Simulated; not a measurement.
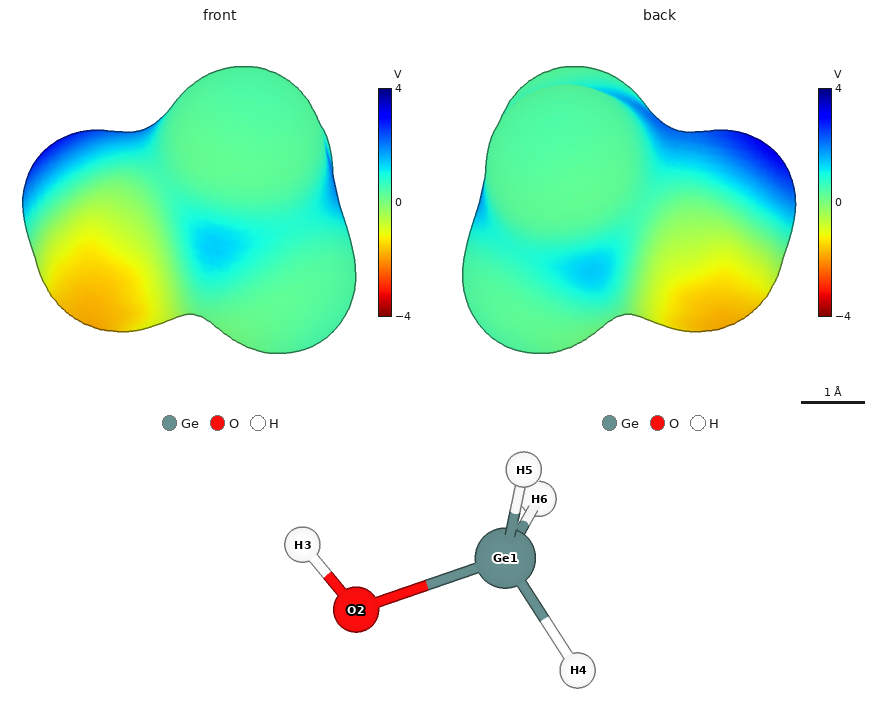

*GeH4O. The electrostatic potential painted on the density surface at 0.004 e/bohr³, seen from the front and from behind; the colour scale runs from red (negative) to blue (positive). The bare structure is drawn below in the same view.*

Computed with RKS PBE/def2-SVP.

```xyz
6

Ge    0.3158   -0.0197    0.0556
O     0.6760   -0.1155    1.8224
H    -0.1503   -0.1679    2.3368
H     1.7127    0.0545   -0.5992
H    -0.5225    1.2518   -0.2693
H    -0.4584   -1.2845   -0.4198
```

Q: Which sites attract a positive test charge, and which a negative one?

A: A positive charge is drawn to the negative regions and a negative charge to the positive ones. The most negative region (about −1.8 V) lies over O2, the most positive (about +3.0 V) over H3. O2 is a likely acceptor of a hydrogen bond.

Time and hardware: the PBE/def2-SVP relaxation behind this (6 atoms in its input) took 6.8 s of wall time on one thread of Arm Neoverse V2, with a peak memory of 0.11 GiB. The host was shared, and the program was a development build.
